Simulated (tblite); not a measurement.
**C$_{2}$HF$_{3}$O$_{2}$: nudged elastic band**

- system: C$_{2}$HF$_{3}$O$_{2}$, SMILES O=C(O)C(F)(F)F
- method: GFN2-xTB climbing-image nudged elastic band, gas phase (tblite 0.8.0)

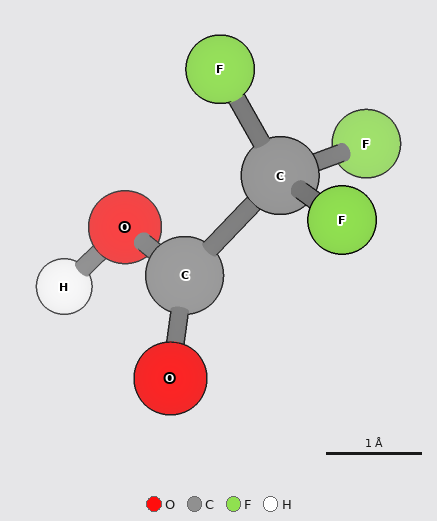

The input geometry (ball-and-stick view, seen at a tilt).

The input
```
{"job": {"xc": "GFN2-xTB", "basis": "xTB", "kind": "neb"}, "charge": 0, "multiplicity": 1}
O      0.923690     1.447615    -0.437138
C      0.572343     0.344418    -0.160573
O      1.330683    -0.726648    -0.053911
C     -0.910019    -0.039715     0.135549
F     -1.712923     1.015958     0.047288
F     -1.037008    -0.549300     1.364821
F     -1.347882    -0.960659    -0.728891
H      2.267686    -0.532361    -0.231467
```

The first line tells a small driver script what to run in tblite; the rest is the geometry in Å.

Machine: 1 CPU thread, shared host.

Launched with:
```bash
OMP_NUM_THREADS=1 python <driver script> task.json out
```

Log
```
image   E - E0 / eV
  0       0.0000
  1       0.4488
  2       1.6349
  3       0.2590
  4       0.0169
  5       0.0071
  6      -0.0000
```

Key numbers

| quantity | value |
| --- | --- |
| outcome | converged |
| forward barrier | 1.635 eV |
| wall time | 1.3 s |
| peak memory | 0.19 GiB |

Hardware: one thread of Intel Xeon Platinum 8488C. The machine was shared with other jobs.
